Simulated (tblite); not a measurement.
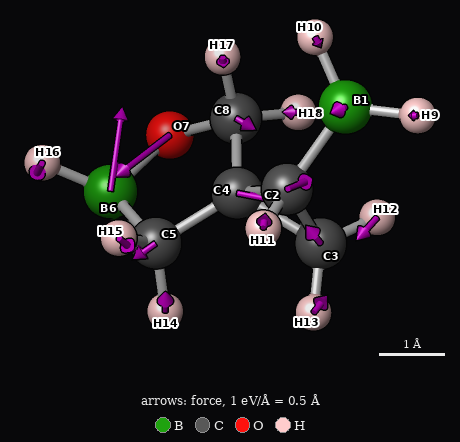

Starting geometry of C5H10B2O with the computed forces as purple arrows. Style: ball-and-stick. Shown at a tilt.

Method: GFN2-xTB geometry optimisation, gas phase (tblite 0.8.0). 

> What follows when this structure is relaxed?

It isn't relaxed: the largest force vector, on B6, is 2.77 eV/Å. The final displacements have little in common with the starting forces (cosine between the two patterns 0.24). The energy falls by 151.3 kJ/mol in 98 geometry steps. H10 moves most after the best rigid fit: 1.39 Å. By element the largest moves are H 1.39 Å, O 0.53 Å, B 0.16 Å, C 0.16 Å. Among the contacts that change: B6–O7 1.470 → 1.331 Å, B1–C2 1.596 → 1.534 Å, C3–C4 1.531 → 1.479 Å, C4–C5 1.491 → 1.524 Å. Bond angles that change, for instance: C5–B6–H16 116.6° → 129.7°, B6–O7–C8 104.8° → 113.1°, B1–C2–C3 112.3° → 120.2°. Among other motions, torsion angles change about B1–C2 by about 85°. The run took 0.97 s on 1 thread of Arm Neoverse N1, on a shared host.
